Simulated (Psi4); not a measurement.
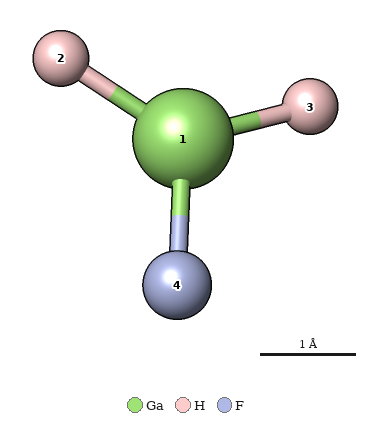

**Figure 1.** The structure (ball-and-stick view, seen at a tilt; atoms are numbered from 1 in the order of the input). Sticks mark near contacts. Bond lengths as drawn: F–Ga 1.73 Å and Ga–H 1.54 Å.

**GaH2F: single-point calculation**

The run: single-point calculation of GaH2F, SMILES [H][Ga]([H])[F]. Method and program: CCSD/def2-TZVP, RHF (Psi4 1.11).

The geometry comes from this level: GFN2-xTB.

**What the program printed**
```
Psi4 1.11 release

   => Loading Basis Set <=

    Name: DEF2-TZVP
    Role: ORBITAL
    Keyword: BASIS

         ---------------------------------------------------------
                                   SCF
                              RHF Reference
                        1 Threads,   1525 MiB Core
         ---------------------------------------------------------

  ==> Geometry <==

    Molecular point group: c1
    Full point group: C1

    Geometry (in Angstrom), charge = 0, multiplicity = 1:

       Center              X                  Y                   Z               Mass
    ------------   -----------------  -----------------  -----------------  -----------------
         GA           0.180702664775     0.300693323507    -0.000668582157    68.925573500000
         H            1.716372664775     0.155473323507     0.012411417843     1.007825032230
         H           -0.667997335225     1.589013323507    -0.020438582157     1.007825032230
         F           -0.711197335225    -1.183446676493     0.002851417843    18.998403162730

  Running in c1 symmetry.

  Rotational constants: A =      4.32140  B =      0.36030  C =      0.33257 [cm^-1]
  Rotational constants: A = 129552.35482  B =  10801.50923  C =   9970.23756 [MHz]
  Nuclear repulsion =  110.158828852668748

  Charge       = 0
  Multiplicity = 1
  Electrons    = 42
  Nalpha       = 21
  Nbeta        = 21

  ==> Algorithm <==

  SCF Algorithm Type is PK.
  DIIS enabled.
  MOM disabled.
  Fractional occupation disabled.
  Guess Type is SAD.
  Energy threshold   = 1.00e-09
  Density threshold  = 1.00e-08
  Integral threshold = 1.00e-12

  ==> Primary Basis <==

  Basis Set: DEF2-TZVP
    Blend: DEF2-TZVP
    Number of shells: 35
    Number of basis functions: 91
    Number of Cartesian functions: 103
    Spherical Harmonics?: true
    Max angular momentum: 3

  ==> Integral Setup <==

  Using in-core PK algorithm.
   Calculation information:
      Number of atoms:                   4
      Number of AO shells:              35
      Number of primitives:             70
      Number of atomic orbitals:       103
      Number of basis functions:        91

      Integral cutoff                 1.00e-12
      Number of threads:                 1

  Performing in-core PK
  Using 17526782 doubles for integral storage.
  We computed 188867 shell quartets total.
  Whereas there are 198765 unique shell quartets.

  ==> DiskJK: Disk-Based J/K Matrices <==

    J tasked:                  Yes
    K tasked:                  Yes
    wK tasked:                  No
    Memory [MiB]:             1144
    Schwarz Cutoff:          1E-12

  Minimum eigenvalue in the overlap matrix is 7.4890069061E-03.
  Reciprocal condition number of the overlap matrix is 1.7031789941E-03.
    Using symmetric orthogonalization.

  ==> Pre-Iterations <==

  SCF Guess: Superposition of Atomic Densities via on-the-fly atomic UHF (no occupation information).

   -------------------------
    Irrep   Nso     Nmo
   -------------------------
     A         91      91
   -------------------------
    Total      91      91
   -------------------------

  ==> Iterations <==

                        Total Energy        Delta E     RMS |[F,P]|

   @RHF iter SAD: -2019.47543894430737   -2.01948e+03   0.00000e+00
   @RHF iter   1: -2022.44609979107463   -2.97066e+00   3.19099e-02 DIIS/ADIIS
   @RHF iter   2: -2022.31321480325505    1.32885e-01   3.74686e-02 DIIS/ADIIS
   @RHF iter   3: -2023.91830304048358   -1.60509e+00   1.38932e-03 DIIS/ADIIS
   @RHF iter   4: -2023.92476866106949   -6.46562e-03   3.09584e-04 DIIS/ADIIS
   @RHF iter   5: -2023.92506623023087   -2.97569e-04   1.29908e-04 DIIS/ADIIS
   @RHF iter   6: -2023.92511929255579   -5.30623e-05   2.11147e-05 DIIS
   @RHF iter   7: -2023.92512192670324   -2.63415e-06   5.92300e-06 DIIS
   @RHF iter   8: -2023.92512223622862   -3.09525e-07   8.63387e-07 DIIS
   @RHF iter   9: -2023.92512224345705   -7.22844e-09   1.98200e-07 DIIS
   @RHF iter  10: -2023.92512224384359   -3.86535e-10   4.12836e-08 DIIS
   @RHF iter  11: -2023.92512224386132   -1.77351e-11   1.15617e-08 DIIS
   @RHF iter  12: -2023.92512224386383   -2.50111e-12   1.47891e-09 DIIS
  Energy and wave function converged.

  ==> Post-Iterations <==

    Orbital Energies [Eh]
    ---------------------

    Doubly Occupied:

       1A   -378.833551     2A    -48.185317     3A    -42.515299
       4A    -42.511141     5A    -42.511056     6A    -26.231650
       7A     -6.416350     8A     -4.513764     9A     -4.506775
      10A     -4.506111    11A     -1.519250    12A     -1.224354
      13A     -1.224208    14A     -1.220044    15A     -1.217560
      16A     -1.211676    17A     -0.664623    18A     -0.604485
      19A     -0.595373    20A     -0.539846    21A     -0.448700

    Virtual:

      22A      0.041204    23A      0.116551    24A      0.145192
      25A      0.191344    26A      0.250750    27A      0.267149
      28A      0.314849    29A      0.319673    30A      0.324848
      31A      0.376531    32A      0.396551    33A      0.429845
      34A      0.487205    35A      0.600745    36A      0.650821
      37A      0.778030    38A      0.859336    39A      0.875635
      40A      0.942148    41A      0.977141    42A      1.039437
      43A      1.046130    44A      1.061575    45A      1.116627
      46A      1.124699    47A      1.151496    48A      1.171847
      49A      1.214902    50A      1.251380    51A      1.282096
      52A      1.487544    53A      1.982089    54A      2.089027
      55A      2.105493    56A      2.284562    57A      2.369184
      58A      2.380975    59A      2.416701    60A      2.446178
      61A      2.541598    62A      2.557940    63A      2.567182
      64A      2.705380    65A      2.721036    66A      2.724226
      67A      2.892244    68A      2.926132    69A      3.056232
      70A      3.166173    71A      3.657129    72A      3.787042
      73A      3.816124    74A      3.966271    75A      3.968139
      76A      4.338001    77A      4.459418    78A      5.742647
      79A      7.444468    80A      7.445198    81A      7.445876
      82A      7.454147    83A      7.460659    84A      7.477806
      85A      7.517170    86A      8.946473    87A      8.957225
      88A      9.170422    89A      9.224531    90A      9.448137
      91A     58.604202

    Final Occupation by Irrep:
              A
    DOCC [    21 ]
    NA   [    21 ]
    NB   [    21 ]

  @RHF Final Energy: -2023.92512224386383

   => Energetics <=

    Nuclear Repulsion Energy =            110.1588288526687478
    One-Electron Energy =               -3045.7656325165235103
    Two-Electron Energy =                 911.6816814199909231
    Total Energy =                      -2023.9251222438638251

Computation Completed

Properties will be evaluated at   0.000000,   0.000000,   0.000000 [a0]

Properties computed using the SCF density matrix

 Multipole Moments:

 ------------------------------------------------------------------------------------
     Multipole            Electronic (a.u.)      Nuclear  (a.u.)        Total (a.u.)
 ------------------------------------------------------------------------------------

 L = 1.  Multiply by 2.5417464519 to convert [e a0] to [Debye]
 Dipole X            :         -0.0252224            0.4712635            0.4460412
 Dipole Y            :         -0.0418674            0.7841600            0.7422925
 Dipole Z            :          0.0064716           -0.0058401            0.0006315
 Magnitude           :                                                    0.8659973

 ------------------------------------------------------------------------------------

	total time  =          2 seconds =       0.03 minutes
 MINTS: Wrapper to libmints.

   Calculation information:
      Number of threads:                 1
      Number of atoms:                   4
      Number of AO shells:              35
      Number of SO shells:              35
      Number of primitives:             70
      Number of atomic orbitals:       103
      Number of basis functions:        91

      Number of irreps:                  1
      Integral cutoff                 1.00e-12
      Number of functions per irrep: [  91 ]

 OEINTS: Overlap, kinetic, potential, dipole, and quadrupole integrals
         stored in file 35.

      Computing two-electron integrals...done
      Computed 7632775 non-zero two-electron integrals.
        Stored in file 33.

	Wfn Parameters:
	--------------------
	Wavefunction         = CCSD
	Number of irreps     = 1
	Number of MOs        = 91
	Number of active MOs = 81
	AO-Basis             = NONE
	Semicanonical        = false
	Reference            = RHF
	Print Level          = 1

	IRREP	# MOs	# FZDC	# DOCC	# SOCC	# VIRT	# FZVR
	-----	-----	------	------	------	------	------
	 A	   91	    10	    11	    0	    70	    0
	Transforming integrals...
	IWL integrals will be deleted.
	(OO|OO)...
	Presorting SO-basis two-electron integrals.
	Sorting File: SO Ints (nn|nn) nbuckets = 1
	Constructing frozen core operators
	Starting first half-transformation.
	Sorting half-transformed integrals.
	First half integral transformation complete.
	Starting second half-transformation.
	Two-electron integral transformation complete.
	(OO|OV)...
	Starting second half-transformation.
	Two-electron integral transformation complete.
	(OO|VV)...
	Starting second half-transformation.
	Two-electron integral transformation complete.
	(OV|OO)...
	Starting first half-transformation.
	Sorting half-transformed integrals.
	First half integral transformation complete.
	Starting second half-transformation.
	Two-electron integral transformation complete.
	(OV|OV)...
	Starting second half-transformation.
	Two-electron integral transformation complete.
	(OV|VV)...
	Starting second half-transformation.
	Two-electron integral transformation complete.
	(VV|OO)...
	Starting first half-transformation.
	Sorting half-transformed integrals.
	First half integral transformation complete.
	Starting second half-transformation.
	Two-electron integral transformation complete.
	(VV|OV)...
	Starting second half-transformation.
	Two-electron integral transformation complete.
	(VV|VV)...
	Starting second half-transformation.
	Two-electron integral transformation complete.
	Frozen core energy     =  -1990.82170784516393

	Size of irrep 0 of <ab|cd> integrals:     24.010 (MW) /    192.080 (MB)
	Total:                                    24.010 (MW) /    192.080 (MB)

	Size of irrep 0 of <ia|bc> integrals:      3.773 (MW) /     30.184 (MB)
	Total:                                     3.773 (MW) /     30.184 (MB)

	Size of irrep 0 of tijab amplitudes:       0.593 (MW) /      4.743 (MB)
	Total:                                     0.593 (MW) /      4.743 (MB)

	Nuclear Rep. energy          =    110.15882885266875
	SCF energy                   =  -2023.92512224386383
	One-electron energy          =   -265.58424711141032
	Two-electron energy          =    122.32200386004358
	Reference energy             =  -2023.92512224386201

	total time  =          3 seconds =       0.05 minutes
            **************************
            *                        *
            *        CCENERGY        *
            *                        *
            **************************

    Nuclear Rep. energy (wfn)     =  110.158828852668748
    SCF energy          (wfn)     = -2023.925122243863825
    Reference energy    (file100) = -2023.925122243862006

    Input parameters:
    -----------------
    Wave function   =     CCSD
    Reference wfn   =     RHF
    Brueckner       =     No
    Memory (Mbytes) =     1600.0
    Maxiter         =     50
    R_Convergence   =     1.0e-07
    E_Convergence   =     1.0e-09
    Restart         =     Yes
    DIIS            =     Yes
    AO Basis        =     NONE
    ABCD            =     NEW
    Cache Level     =     2
    Cache Type      =     LOW
    Print Level     =     1
    Num. of threads =     1
    # Amps to Print =     10
    Print MP2 Amps? =     No
    Analyze T2 Amps =     No
    Print Pair Ener =     No
    Local CC        =     No
    SCS-MP2         =     False
    SCSN-MP2        =     False
    SCS-CCSD        =     False

MP2 correlation energy -0.4789219018928059
                Solving CC Amplitude Equations
                ------------------------------
  Iter             Energy              RMS        T1Diag      D1Diag    New D1Diag    D2Diag
  ----     ---------------------    ---------   ----------  ----------  ----------   --------
     0        -0.478921901892806    0.000e+00    0.000000    0.000000    0.000000    0.114653
     1        -0.465532503181967    7.465e-02    0.012237    0.027373    0.027373    0.137016
     2        -0.481042671793802    2.639e-02    0.011411    0.026587    0.026587    0.144717
     3        -0.484249229137477    1.204e-02    0.013569    0.032265    0.032265    0.150364
     4        -0.483845834348717    3.066e-03    0.014032    0.033530    0.033530    0.151253
     5        -0.483838917487572    1.477e-03    0.014248    0.034362    0.034362    0.151440
     6        -0.483882580296625    4.332e-04    0.014315    0.034795    0.034795    0.151488
     7        -0.483876299348162    1.695e-04    0.014327    0.034963    0.034963    0.151489
     8        -0.483873246539777    5.459e-05    0.014329    0.035017    0.035017    0.151489
     9        -0.483874694020678    1.991e-05    0.014330    0.035033    0.035033    0.151490
    10        -0.483873857009138    8.574e-06    0.014330    0.035043    0.035043    0.151490
    11        -0.483873950696278    2.509e-06    0.014330    0.035043    0.035043    0.151489
    12        -0.483873877097374    9.775e-07    0.014330    0.035044    0.035044    0.151489
    13        -0.483873854236341    3.106e-07    0.014330    0.035044    0.035044    0.151489
    14        -0.483873850275237    9.815e-08    0.014330    0.035044    0.035044    0.151489
    15        -0.483873848685275    3.883e-08    0.014330    0.035044    0.035044    0.151489
    16        -0.483873848935267    1.359e-08    0.014330    0.035044    0.035044    0.151489
    17        -0.483873849135893    5.158e-09    0.014330    0.035044    0.035044    0.151489

    Iterations converged.

    Largest TIA Amplitudes:
              8   0         0.0308229421
              6   1         0.0193416444
              6   2         0.0148866874
              9   2         0.0148112073
              6  12         0.0137782626
              7   3         0.0127051979
              8   9        -0.0121375405
              7   6        -0.0118810758
              3  18         0.0110547668
              3   5         0.0110139804

    Largest TIjAb Amplitudes:
     10  10   2   2        -0.0505381437
      7   7  17  17        -0.0275484469
     10  10   2  12        -0.0271924779
     10  10  12   2        -0.0271924779
     10  10   6   6        -0.0248115843
      9   9   2   2        -0.0225127294
     10  10  14  14        -0.0223809505
      9  10   2  14        -0.0214701153
     10   9  14   2        -0.0214701153
      8   8  16  16        -0.0213895018

    SCF energy       (wfn)                    = -2023.925122243863825
    Reference energy (file100)                = -2023.925122243862006

    Opposite-spin MP2 correlation energy      =   -0.348045372453028
    Same-spin MP2 correlation energy          =   -0.130876529439778
    Singles MP2 correlation energy            =   -0.000000000000000
    MP2 correlation energy                    =   -0.478921901892806
      * MP2 total energy                      = -2024.404044145754824

    Opposite-spin CCSD correlation energy     =   -0.366180323384481
    Same-spin CCSD correlation energy         =   -0.117693525751412
    Singles CCSD correlation energy           =    0.000000000000000
    CCSD correlation energy                   =   -0.483873849135893
      * CCSD total energy                     = -2024.408996092997995

  Variable Map:
  ----------------------------------------------------------------------------
  "CC D1 DIAGNOSTIC"                      =>       0.035044339584
  "CC D2 DIAGNOSTIC"                      =>       0.151488825221
  "CC NEW D1 DIAGNOSTIC"                  =>       0.035044339584
  "CC T1 DIAGNOSTIC"                      =>       0.014329802542
  "CCSD CORRELATION ENERGY"               =>      -0.483873849136
  "CCSD DOUBLES ENERGY"                   =>      -0.483873849136
  "CCSD ITERATIONS"                       =>      17.000000000000
  "CCSD OPPOSITE-SPIN CORRELATION ENERGY" =>      -0.366180323384
  "CCSD SAME-SPIN CORRELATION ENERGY"     =>      -0.117693525751
  "CCSD SINGLES ENERGY"                   =>       0.000000000000
  "CCSD TOTAL ENERGY"                     =>   -2024.408996092998
  "CURRENT CORRELATION ENERGY"            =>      -0.483873849136
  "CURRENT ENERGY"                        =>   -2024.408996092998
  "CURRENT REFERENCE ENERGY"              =>   -2023.925122243864
  "DD SOLVATION ENERGY"                   =>       0.000000000000
  "HF KINETIC ENERGY"                     =>    2023.914328423815
  "HF POTENTIAL ENERGY"                   =>   -4047.839450667679
  "HF TOTAL ENERGY"                       =>   -2023.925122243864
  "HF VIRIAL RATIO"                       =>       2.000005333141
  "MP2 CORRELATION ENERGY"                =>      -0.478921901893
  "MP2 DOUBLES ENERGY"                    =>      -0.478921901893
  "MP2 OPPOSITE-SPIN CORRELATION ENERGY"  =>      -0.348045372453
  "MP2 SAME-SPIN CORRELATION ENERGY"      =>      -0.130876529440
  "MP2 SINGLES ENERGY"                    =>      -0.000000000000
  "MP2 TOTAL ENERGY"                      =>   -2024.404044145755
  "NUCLEAR REPULSION ENERGY"              =>     110.158828852669
  "ONE-ELECTRON ENERGY"                   =>   -3045.765632516524
  "PCM POLARIZATION ENERGY"               =>       0.000000000000
  "PE ENERGY"                             =>       0.000000000000
  "SCF ITERATION ENERGY"                  =>   -2023.925122243864
  "SCF ITERATIONS"                        =>      12.000000000000
  "SCF TOTAL ENERGY"                      =>   -2023.925122243864
  "TWO-ELECTRON ENERGY"                   =>     911.681681419991

  Array Variable Map:
  ----------------------------------------------------------------------------
  "CURRENT DIPOLE"                        =>       0.446041162342 ... 0.000631521076 1 by 3
  "SCF DIPOLE"                            =>       0.446041162342 ... 0.000631521076 1 by 3
  "SCF TOTAL ENERGIES"                    =>   -2019.475438944307 ... -2023.925122243864 1 by 13

    Psi4 run time: 0:00:13.33
```

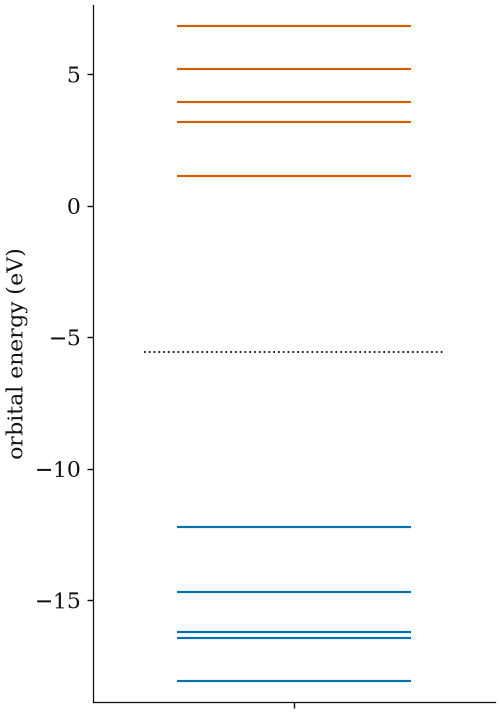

**Figure 2.** Orbital energies near the frontier (SCF reference); the dotted line parts filled from empty levels, and levels within 0.02 eV of each other stand side by side. Highest filled −12.21 eV, lowest empty 1.12 eV, 13.33 eV apart.

This output came from the following input.

**Input file (job.in)**
```
memory 1600 MB

molecule {
  0 1
  Ga     0.051230     0.085260     0.000790
  H      1.586900    -0.059960     0.013870
  H     -0.797470     1.373580    -0.018980
  F     -0.840670    -1.398880     0.004310
  symmetry c1
}

set basis def2-TZVP
set reference rhf
set puream true
set e_convergence 1e-09
set d_convergence 1e-08
set scf_type pk
set num_frozen_docc 10

energy('ccsd')
print_variables()
```

Launch command:
```bash
psi4 -n 1 job.in job.out
```

**Results in brief**

```json
{"quantity": "outcome", "value": "converged"}
{"quantity": "total energy", "value": "−2024.408996 hartree"}
{"quantity": "SCF energy", "value": "−2023.925122 hartree"}
{"quantity": "MP2 energy", "value": "−2024.404044 hartree"}
{"quantity": "CCSD energy", "value": "−2024.408996 hartree"}
{"quantity": "correlation energy", "value": "−0.483874 hartree"}
{"quantity": "basis functions", "value": "91"}
{"quantity": "T1 diagnostic", "value": "0.014"}
{"quantity": "HOMO of the SCF reference", "value": "−12.21 eV"}
{"quantity": "LUMO of the SCF reference", "value": "1.12 eV"}
{"quantity": "hardware", "value": "1 thread of Intel Xeon (Granite Rapids), 192 GiB of memory available, shared host"}
{"quantity": "wall time", "value": "14 s"}
{"quantity": "peak memory", "value": "0.61 GiB"}
```
